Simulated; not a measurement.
# Mo2WS6: from a guess to a relaxed structure, part 2 of 3

Where does this trial cell of Mo2WS6 go when cell and atoms are let free?

DFT PBE, scalar-relativistic, plane waves, PAW. The steps go on from the part before.

## Step 3: A loose first relaxation

File input.yaml:

```yaml
crystal:
  lattice:
    - [3.38867559, 0.0, 0.0]
    - [-1.6943378, 2.93467915, 0.0]
    - [0.0, 0.0, 19.60429594]
  atoms:
    - { symbol: Mo, position: [0.66666667, 0.33333333, 0.66666667], spin: 1.0 }
    - { symbol: Mo, position: [0.33333333, 0.66666667, 0.33333333], spin: 1.0 }
    - { symbol: W, position: [0.0, 0.0, 0.0] }
    - { symbol: S, position: [0.33333333, 0.66666667, 0.08333333] }
    - { symbol: S, position: [0.66666667, 0.33333333, 0.41666667] }
    - { symbol: S, position: [0.0, 0.0, 0.75] }
    - { symbol: S, position: [0.33333333, 0.66666667, 0.58333333] }
    - { symbol: S, position: [0.66666667, 0.33333333, 0.91666667] }
    - { symbol: S, position: [0.0, 0.0, 0.25] }
basis:
  ecutwfc: 420
kpoints:
  mp_grid: { grid: [6, 6, 1] }
hamiltonian:
  xc: pbe
scf:
  occupations: { method: gaussian, width: 0.1 }
  lower_state_search: "off"
output:
  forces: true
  stress: true
  eigenvalues: true
  populations: true
magnetization:
  spin_polarized: true
relax:
  adjacent_minimum: "off"
  f_tol: 0.04
  max_steps: 70
  cell: { stress_tol: 0.4 }
```

Run with:

```sh
$ dft run input.yaml --threads 1 --pin off --max-ram 2560MiB --backend cpu --events-out ev --progress --plain --runs-dir out
```

Log:

```text
Warning: RAYON_NUM_THREADS=1 ignored (pool sized by the plan → 1); use --threads N
Engine: dft, x86_64-unknown-linux-gnu
Pseudopotentials: kind: paw
Pseudopotential: Mo, paw, valence charge 14, recommended cutoff 420 eV (normal), Mo.paw
Pseudopotential: W, paw, valence charge 14, recommended cutoff 420 eV (normal), W.paw
Pseudopotential: S, paw, valence charge 6, recommended cutoff 420 eV (normal), S.paw
Functional definition: PBE
  parameter kappa = 0.804
  parameter beta = 0.06672455060314922
  exchange = pbe_x(kappa = kappa, mu = beta*pi^2/3)
  correlation = pbe_c(beta = beta)
Crystal: 9 atoms, lattice volume = 194.958 Å³
Basis set: ecut = 420 eV, 3833 PW (Γ), exchange–correlation on 48×48×270 points (8 copies of the dense FFT grid, shifted against one another)
Bands: 49, of which v1, the nominal top of the filled ones, is band 39 counted from 1 (38 counted from 0)
Symmetry: 12 space group operations
Space group: P-3m1 (ITA 164), of the structure as read, at distance tolerance 5.8e-5 Å
Magnetic group: BNS 164.85 (UNI 1315), of the structure as read, at distance tolerance 5.8e-5 Å
k-points: 7 of 36
Non-local potential: Mo, projectors of the file, l = 0: 3, l = 1: 2, l = 2: 2, l = 3: 1
Non-local potential: W, projectors of the file, l = 0: 3, l = 1: 2, l = 2: 2, l = 3: 1
Non-local potential: S, projectors of the file, l = 0: 2, l = 1: 2, l = 2: 2
PAW form: soft (Blöchl's): semilocal exchange-correlation on the pseudo side does not see the compensation charge
PAW one-centre angular grid: Mo, 590 points (default); XC on 64 Gauss nodes
PAW one-centre angular grid: W, 590 points (default); XC on 64 Gauss nodes
PAW one-centre angular grid: S, 110 points (default); XC on 64 Gauss nodes
Starting moments: Σ|m| = 2 μB on 2 of 9 sites
Initial wavefunctions: pseudopotential atomic-orbital guess
Functional: x = pbe(κ = 0.804, μ = 0.2195149727645171), c = pbe(β = 0.06672455060314922)
SCF iter   1: F=—  HF=-25717.936278 eV  |F-HF|=—  |Δ(HF+E_count)|=         —  Δρ=5.53e-2 (↑5.53e-2 ↓3.21e-2)  dr2=3.24e1  dr2_m=5.10e-1  M=0.714 μB ∫|m|=0.870 μB  β_m=0.30  ethr=3.10e-3  ⟨swp⟩=5.8  Hψ=2783  notcnv=0
preconditioner: auto → Kerker (q_TF=auto, 2.342 Å⁻¹)  [metal: Δε(μ)=0.038 eV  Ē_g=7.834 eV  σ=0.100 eV  W_gap=0.21  n_scr=44 (ndim 8)  ℏωp=19.5 eV  f_vac=0.017  D(μ)=4.33/eV (n_scr^D=12)]
spin=Collinear: Kerker preconditioning applied to the charge; magnetization (m = ρ↑ − ρ↓) channel mixes plain (no charge-response kernel on spin).
SCF iter   2: F=—  HF=-25713.918247 eV  |F-HF|=—  |Δ(HF+E_count)|=    4.02e0  Δρ=2.98e-2 (↑2.98e-2 ↓1.67e-2)  dr2=4.40e0  dr2_m=3.64e-1  M=0.160 μB ∫|m|=0.592 μB  β_m=0.30  ethr=3.10e-3  ⟨swp⟩=3.0  Hψ=1438  notcnv=0  defer=38
SCF iter   3: F=—  HF=-25713.279004 eV  |F-HF|=—  |Δ(HF+E_count)|=   6.39e-1  Δρ=1.49e-2 (↑1.25e-2 ↓1.49e-2)  dr2=7.50e-1  dr2_m=1.99e-1  M=0.057 μB ∫|m|=0.538 μB  β_m=0.30  ethr=3.10e-3  ⟨swp⟩=2.5  Hψ=1146  notcnv=0  defer=39
SCF iter   4: F=—  HF=-25713.264545 eV  |F-HF|=—  |Δ(HF+E_count)|=   1.45e-2  Δρ=1.07e-2 (↑1.07e-2 ↓8.74e-3)  dr2=2.70e-1  dr2_m=1.14e-1  M=0.042 μB ∫|m|=0.430 μB  β_m=0.30  ethr=9.62e-4  ⟨swp⟩=1.8  Hψ=762  notcnv=0  defer=37
SCF iter   5: F=—  HF=-25713.247929 eV  |F-HF|=—  |Δ(HF+E_count)|=   1.66e-2  Δρ=6.62e-3 (↑5.64e-3 ↓6.62e-3)  dr2=8.54e-2  dr2_m=6.31e-2  M=0.030 μB ∫|m|=0.364 μB  β_m=0.30  ethr=3.46e-4  ⟨swp⟩=2.1  Hψ=1038  notcnv=0  defer=37
SCF iter   6: F=—  HF=-25713.254441 eV  |F-HF|=—  |Δ(HF+E_count)|=   6.51e-3  Δρ=5.15e-3 (↑5.15e-3 ↓4.14e-3)  dr2=3.35e-2  dr2_m=3.64e-2  M=0.023 μB ∫|m|=0.298 μB  β_m=0.30  ethr=1.09e-4  ⟨swp⟩=2.0  Hψ=888  notcnv=0  defer=37
SCF iter   7: F=—  HF=-25713.259160 eV  |F-HF|=—  |Δ(HF+E_count)|=   4.72e-3  Δρ=3.63e-3 (↑3.38e-3 ↓3.63e-3)  dr2=1.00e-2  dr2_m=2.12e-2  M=0.014 μB ∫|m|=0.248 μB  β_m=0.30  ethr=4.30e-5  ⟨swp⟩=2.3  Hψ=1039  notcnv=0  defer=37
Mixer restart at iter 7: flushing history
spin-set hold released at iteration 7 (site moments contracting): the magnetisation degrees of freedom join the quasi-Newton model from the next iteration; the mixer history was flushed
SCF iter   8: F=—  HF=-25713.263866 eV  |F-HF|=—  |Δ(HF+E_count)|=   4.71e-3  Δρ=2.72e-3 (↑2.65e-3 ↓2.72e-3)  dr2=6.89e-3  dr2_m=1.24e-2  M=0.011 μB ∫|m|=0.206 μB  β_m=0.65  ethr=1.28e-5  ⟨swp⟩=1.3  Hψ=704  notcnv=0  defer=36
SCF iter   9: F=—  HF=-25713.272411 eV  |F-HF|=—  |Δ(HF+E_count)|=   8.54e-3  Δρ=5.45e-4 (↑2.65e-4 ↓5.45e-4)  dr2=3.87e-3  dr2_m=2.23e-4  M=0.001 μB ∫|m|=0.052 μB  β_m=0.65  ethr=8.83e-6  ⟨swp⟩=2.0  Hψ=973  notcnv=0  defer=36
SCF iter  10: F=—  HF=-25713.272675 eV  |F-HF|=—  |Δ(HF+E_count)|=   2.64e-4  Δρ=2.53e-4 (↑2.53e-4 ↓1.87e-4)  dr2=1.63e-3  dr2_m=6.28e-5  M=0.000 μB ∫|m|=0.027 μB  β_m=0.83  ethr=4.96e-6  ⟨swp⟩=1.8  Hψ=740  notcnv=0  defer=34
SCF iter  11: F=—  HF=-25713.272909 eV  |F-HF|=—  |Δ(HF+E_count)|=   2.34e-4  Δρ=1.77e-4 (↑1.77e-4 ↓1.06e-4)  dr2=1.31e-3  dr2_m=4.46e-6  M=-0.000 μB ∫|m|=0.006 μB  β_m=0.69  ethr=2.10e-6  ⟨swp⟩=2.1  Hψ=949  notcnv=0  defer=34
SCF iter  12: F=—  HF=-25713.272818 eV  |F-HF|=—  |Δ(HF+E_count)|=   9.06e-5  Δρ=1.19e-4 (↑1.19e-4 ↓9.88e-5)  dr2=3.37e-4  dr2_m=1.95e-5  M=-0.000 μB ∫|m|=0.015 μB  β_m=0.85  ethr=1.68e-6  ⟨swp⟩=1.3  Hψ=671  notcnv=0  defer=34
SCF iter  13: F=—  HF=-25713.272820 eV  |F-HF|=—  |Δ(HF+E_count)|=   1.23e-6  Δρ=7.06e-5 (↑7.06e-5 ↓5.93e-5)  dr2=1.94e-4  dr2_m=5.56e-6  M=-0.000 μB ∫|m|=0.009 μB  β_m=0.92  ethr=4.32e-7  ⟨swp⟩=1.0  Hψ=661  notcnv=0  defer=34
SCF iter  14: F=—  HF=-25713.272824 eV  |F-HF|=—  |Δ(HF+E_count)|=   4.15e-6  Δρ=2.02e-5 (↑1.86e-5 ↓2.02e-5)  dr2=3.14e-5  dr2_m=1.33e-7  M=0.000 μB ∫|m|=0.001 μB  β_m=0.96  ethr=2.48e-7  ⟨swp⟩=1.7  Hψ=691  notcnv=0  defer=33
SCF iter  15: F=—  HF=-25713.272761 eV  |F-HF|=—  |Δ(HF+E_count)|=   6.32e-5  Δρ=1.12e-5 (↑1.12e-5 ↓9.23e-6)  dr2=2.13e-6  dr2_m=9.00e-8  M=0.000 μB ∫|m|=0.001 μB  β_m=0.98  ethr=4.03e-8  ⟨swp⟩=2.4  Hψ=921  notcnv=0  defer=33
SCF iter  16: F=—  HF=-25713.272761 eV  |F-HF|=—  |Δ(HF+E_count)|=   2.88e-7  Δρ=3.35e-6 (↑3.35e-6 ↓2.61e-6)  dr2=1.60e-7  dr2_m=9.69e-9  M=0.000 μB ∫|m|=0.000 μB  β_m=0.99  ethr=2.74e-9  ⟨swp⟩=2.0  Hψ=930  notcnv=0  defer=33
iter 17 did not close the SCF: its close was put off for a magnetic moment that had not settled (scf_convergence_deferred on its scf_iter line)
SCF iter  17: F=-25713.272761 eV  HF=-25713.272761 eV  |F-HF|=1.24e-9  |Δ(HF+E_count)|=   3.08e-8  Δρ=8.49e-7 (↑6.36e-7 ↓8.49e-7)  dr2=3.22e-9  dr2_m=4.87e-10  M=-0.000 μB ∫|m|=0.000 μB  β_m=1.00  ethr=1.28e-10  ⟨swp⟩=10.1  Hψ=2624  notcnv=0
SCF iter  18: F=-25713.272761 eV  HF=-25713.272761 eV  |F-HF|=7.42e-10  |Δ(HF+E_count)|=   1.14e-9  Δρ=2.28e-7 (↑2.28e-7 ↓1.91e-7)  dr2=9.73e-10  dr2_m=5.22e-11  M=-0.000 μB ∫|m|=0.000 μB  ethr=4.13e-12  ⟨swp⟩=1.0  Hψ=1782  notcnv=0
WARN: the starting moments were not kept: the SCF closed with an absolute magnetisation of 1.5e-5 μB, where they sum to 2 μB in size (2 sites). That is at most 0.1 of that sum. Measured as dr2_m measures the in/out step, that magnetisation stands 3.4e-11 eV from none, at or under the dr2_threshold of 1.0e-7 eV: it is no larger than a step whose dr2_m would equal this threshold. The system may hold no moment; this SCF shows only that its start led to no more than that. To try another start: raise the starting moments (crystal.atoms[].spin, magnetization.per_species, magnetization.initial_magnetization, or on a non-collinear deck that types none of these the spinor_matrix: blocks that start its atoms; where the total moment is fixed, keep their sum and leave initial_magnetization as it is; typed ones take the place of any that the run laid by itself, positive ones on a crystal's lanthanoids without a Hubbard term where scf.initial_density.shell_occupations: [] is typed) or, if the notice of its spin-set hold's release reads "site moments contracting" or "site moments show no strong build", lengthen the hold (scf.mixing.spin_hold: { on: { confirm: 4 } }). Each may lead to a state that holds a moment. A second SCF, from the converged charge density, with the starting moments and any scf.initial_density.shell_occupations laid on it anew, would have followed, and was not run: the deck does not ask for one (magnetization.retry_lost_moments is false, the default). To let it run, set magnetization.retry_lost_moments: true and run the deck again, where that key's refused combinations let it; where memory then withholds it, that run's warning says so.
SCF 1 converged in 18 iterations: F = -25713.272761 eV  dr2 = 9.73e-10
relax step   1: F+E_penalty+E_count = -25713.27276096 eV  Δ(F+E_penalty+E_count) = +0.000e0 eV  max|allowed force component| = 1.907e0 eV/Å  Δτ_max = 0.0000 Å  P = -14.242 GPa  Ω = 194.958 Å³  (18 SCF iters, dr2 threshold 1.00e-7 eV, accepted)
[... from here on, the SCF cycles and remarks between the steps are left out ...]
relax step   2: F+E_penalty+E_count = -25714.46728828 eV  Δ(F+E_penalty+E_count) = -1.195e0 eV  max|allowed force component| = 1.200e0 eV/Å  Δτ_max = 0.1060 Å  P = +5.037 GPa  Ω = 173.008 Å³  energy of the carried Pulay correction = +2.133e-3 eV  (9 SCF iters, dr2 threshold 9.00e-7 eV, accepted)
relax step   3: F+E_penalty+E_count = -25714.60690525 eV  Δ(F+E_penalty+E_count) = -1.396e-1 eV  max|allowed force component| = 3.808e-1 eV/Å  Δτ_max = 0.0944 Å  P = -0.487 GPa  Ω = 170.128 Å³  energy of the carried Pulay correction = +2.432e-3 eV  (9 SCF iters, dr2 threshold 9.00e-7 eV, accepted)
relax step   4: F+E_penalty+E_count = -25714.64934549 eV  Δ(F+E_penalty+E_count) = -4.244e-2 eV  max|allowed force component| = 5.654e-2 eV/Å  Δτ_max = 0.0606 Å  P = -0.383 GPa  Ω = 176.083 Å³  energy of the carried Pulay correction = +1.819e-3 eV  (9 SCF iters, dr2 threshold 9.00e-7 eV, accepted)
relax step   5: F+E_penalty+E_count = -25714.65282761 eV  Δ(F+E_penalty+E_count) = -3.482e-3 eV  max|allowed force component| = 2.011e-2 eV/Å  Δτ_max = 0.0233 Å  P = +0.146 GPa  Ω = 177.108 Å³  energy of the carried Pulay correction = +1.715e-3 eV  (7 SCF iters, dr2 threshold 6.65e-7 eV, accepted)
relax step   6: F+E_penalty+E_count = -25714.65454753 eV  Δ(F+E_penalty+E_count) = -1.720e-3 eV  max|allowed force component| = 2.808e-2 eV/Å  Δτ_max = 0.0185 Å  P = +0.222 GPa  Ω = 178.974 Å³  energy of the carried Pulay correction = +1.528e-3 eV  (9 SCF iters, accepted)
relax step   7: F+E_penalty+E_count = -25714.65303252 eV  Δ(F+E_penalty+E_count) = +1.515e-3 eV  max|allowed force component| = 2.829e-2 eV/Å  Δτ_max = 0.0000 Å  P = +0.224 GPa  Ω = 178.974 Å³  stress off target by 3.31e-1 GPa  SCF on the basis re-selected at this cell (its energy is not comparable with the rows above)  (5 SCF iters)
basis re-selected at this cell: Δ(F+E_penalty+E_count) = +1.515e-3 eV, ΔP = +0.003 GPa vs the last step (what re-selecting the basis moved, of the pressure what is left beyond the Pulay correction that the steps carried, after the strain that the cell walked since its last selection, with what the two solves' SCF thresholds leave and, on support functions, any second-order correction that the steps lacked; it is no measure of the basis error at this ecutwfc). This SCF's stress stands 3.31e-1 GPa from its target on what of the cell is left free (relax.cell.stress_tol is 4.00e-1 GPa) and its largest allowed force component is 2.83e-2 eV/Å (relax.f_tol is 4.00e-2 eV/Å): within both
SCF converged after 5 iterations
Magnetization: -0.0000 μB (39.0000 up, 39.0000 down)
Absolute magnetization: 0.0000 μB (∫|ρ↑−ρ↓|, with the PAW one-centre terms)
Spin contamination: 0.0000 ħ² per cell (⟨S²⟩ above its minimum at these occupations)
Per-site moments (μB) at R_I (Å): [(2.64189456029304e-7, 1.0016604054558307), (2.6418945604060895e-7, 1.0016604054558316), (-9.728244893766277e-9, 1.0023602785801062), (4.604986980422569e-9, 1.0023602785801062), (-1.6629862044776837e-7, 1.0016604054558316), (-1.6369274446632875e-7, 1.0016738504709244), (-1.6629862047196615e-7, 1.0016604054558307), (4.604986988782922e-9, 1.0023602785801065), (-1.6369274440692835e-7, 1.001673850470925)]
Free energy (F): -25714.653033 eV
Harris-Foulkes:  -25714.653033 eV  (|F-HF|=4.87e-10)
Internal energy: -25714.650714 eV  (E = F + TS)
E sigma→0 (E₀):  -25714.651873 eV
Entropy (-TS):   -0.002319 eV (-0.258 meV/atom)
Fermi energy:    9.515789 eV
--- Per-component energies (eV) ---
  E_band       = -626.806337
  E_kinetic    = 1972.714881
  E_local      = -6791.613878  (includes V_loc(G=0)·N_el)
  E_nonlocal   = 456.090867
  E_hartree    = 2699.286202
  E_xc         = -1216.173564
  E_vxc        = -1220.977409  (∫ρ·V_xc dr)
  E_paw        = -18566.036575  (= ΣΔE_a)
  E_vpaw       = -441.593204  (= ΣTr[D̂ρ^β])
  E_aug_tail   = 0.000043  (compensation charges beyond the density's cutoff)
  E_ewald      = -4268.918689
  E_smearing   = -0.002319  (= −TS)
  E_closure    = 0.000000  (closes the sum)
  Σ components = -25714.653033   (vs F -25714.653033, Δ=0.00e0)
--- Forces (eV/Å), atoms counted from 1 ---
  atom   1  Mo     0.00000000     0.00000000     0.00028694
  atom   2  Mo    -0.00000000    -0.00000000    -0.00028694
  atom   3  W      0.00000000     0.00000000     0.00000000
  atom   4  S      0.00000000     0.00000000     0.02340426
  atom   5  S      0.00000000     0.00000000     0.02829047
  atom   6  S      0.00000000     0.00000000     0.02781237
  atom   7  S     -0.00000000    -0.00000000    -0.02829047
  atom   8  S     -0.00000000    -0.00000000    -0.02340426
  atom   9  S     -0.00000000    -0.00000000    -0.02781237
  max |Σ_I F_I| component: 1.15e-17 eV/Å
--- Stress (GPa, compression-positive) ---
        0.171256       0.000000      -0.000000
        0.000000       0.171256       0.000000
       -0.000000       0.000000       0.330818
  P = ⅓ Tr σ = 0.2244 GPa (2.244 kbar)
--- Band table (eV; the first three rows and the last of 14) ---
  k-point 0 ↑: bands = ["-65.1492", "-52.1962", "-52.1962", "-29.3316", "-29.3316", "-29.3063", "-26.2192", "-26.2192", "-26.1781", "-26.1781", "-26.1781", "-26.1781", "-5.6764", "-5.1457", "-5.1016", "-4.1855", "-4.0054", "-3.9190", "2.6279", "3.2454", "3.4331", "5.5940", "5.5940", "5.7418", "5.7418", "5.7444", "5.7444", "6.3202", "6.4383", "7.3350", "8.5113", "8.7007", "8.7007", "8.7023", "8.7023", "8.9641", "8.9641", "9.0969", "9.1790", "9.2288", "9.2288", "9.3740", "9.3740", "9.3914", "9.3914", "12.8239", "12.8239", "12.8446", "12.8446"]
[... 3 lines left out ...]
--- Relaxed structure (6 steps of the walk, 6 accepted, 1 SCFs on fresh bases) ---
  F+E_penalty+E_count = -25714.65303252 eV   max|allowed force component| = 2.829e-2 eV/Å   (the final SCF, on the basis selected at the relaxed cell)
  cell:  # Å, volume = 178.9737 Å³
    - [3.2042792813579624, 2.729667390278829e-9, -1.1405356144062576e-32]
    - [-1.6021396430429427, 2.7749872571113063, 3.4294943877173983e-32]
    - [-6.598270374799395e-32, 1.9100256348103505e-31, 20.12786853264884]
  atoms:
    - { symbol: Mo, position: [0.6666666666666666, 0.33333333333333326, 0.6662920235249562] }
    - { symbol: Mo, position: [0.33333333333333326, 0.6666666666666665, 0.33370797647504374] }
    - { symbol: W, position: [9.256057196573849e-34, -7.000169947205263e-34, -3.93275134136364e-20] }
    - { symbol: S, position: [0.33333333333333326, 0.6666666666666665, 0.07827546767589239] }
    - { symbol: S, position: [0.6666666666666666, 0.33333333333333326, 0.4118533722889582] }
    - { symbol: S, position: [5.591623821895039e-34, -2.493810540998289e-33, 0.7444399192864013] }
    - { symbol: S, position: [0.33333333333333326, 0.6666666666666665, 0.5881466277110419] }
    - { symbol: S, position: [0.6666666666666666, 0.33333333333333326, 0.9217245323241077] }
    - { symbol: S, position: [6.780763618134275e-34, 3.806342403175072e-33, 0.25556008071359854] }
--- Löwdin populations: 9 sites ---
  site symbol       q [e]    m [muB]
     0     Mo     13.6215     0.0000
     1     Mo     13.6215     0.0000
     2      W     13.4901    -0.0000
     3      S      6.1374     0.0000
     4      S      6.0925    -0.0000
     5      S      6.0961    -0.0000
     6      S      6.0925    -0.0000
     7      S      6.1374     0.0000
     8      S      6.0961    -0.0000
  spilling = 0.007884 (of n_electrons = 78.000000)
```

Wall time 76 s (1 thread of Intel Xeon Platinum 8375C at 2.90GHz (Ice Lake), shared host); peak memory 0.59 GiB.

Relaxation path:

| step | E - E(step 1) (eV/cell) | largest force component (eV/Å) | pressure (GPa) | volume (Å³) |
| --- | --- | --- | --- | --- |
| 1 | 0.0000 | 1.9069 | -14.24 | 194.96 |
| 2 | -1.1945 | 1.1996 | 5.04 | 173.01 |
| 3 | -1.3341 | 0.3808 | -0.49 | 170.13 |
| 4 | -1.3766 | 0.0565 | -0.38 | 176.08 |
| 5 | -1.3801 | 0.0201 | 0.15 | 177.11 |
| 6 | -1.3818 | 0.0281 | 0.22 | 178.97 |
| 7 | -1.3803 | 0.0283 | 0.22 | 178.97 |

Step 1 is the start. Step 7 repeats the geometry before it on a plane-wave basis chosen anew for that cell, so its energy need not be comparable with the rows above.

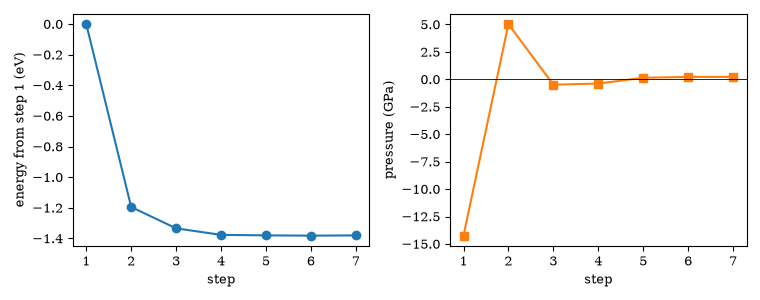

Energy and pressure along the relaxation.

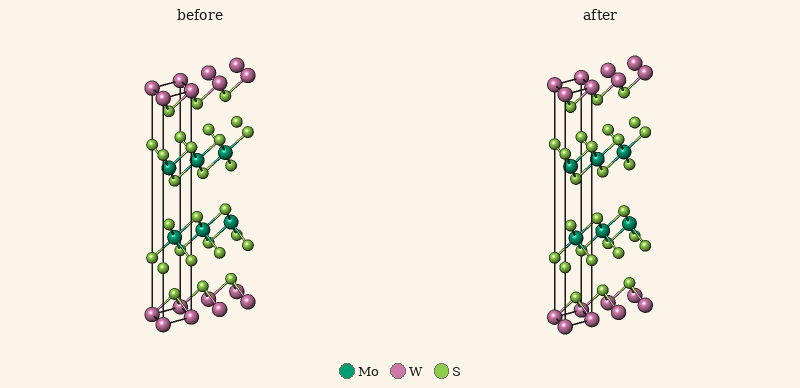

Before and after, at one scale.

|  | before | after | change |
| --- | --- | --- | --- |
| a (Å) | 3.389 | 3.204 | -5.4 % |
| b (Å) | 3.389 | 3.204 | -5.4 % |
| c (Å) | 19.604 | 20.128 | +2.7 % |
| volume (Å³/atom) | 21.66 | 19.89 | -8.2 % |
| shortest distance (Å) | 2.549 | 2.428 | -4.7 % |
| space group (0.01 Å) | P-3m1 | P-3m1 | same |

Forces and stress were held to the start's 12 operations: a distortion of lower symmetry was not tested.

Site by site:

| atom | Löwdin electrons |
| --- | --- |
| Mo1 | 13.62 |
| Mo2 | 13.62 |
| W3 | 13.49 |
| S4 | 6.14 |
| S5 | 6.09 |
| S6 | 6.10 |
| S7 | 6.09 |
| S8 | 6.14 |
| S9 | 6.10 |

The Löwdin counts miss 0.62 of the 78 electrons, which the atomic orbitals do not span, so they are no charges.

[end of part 2 of 3]
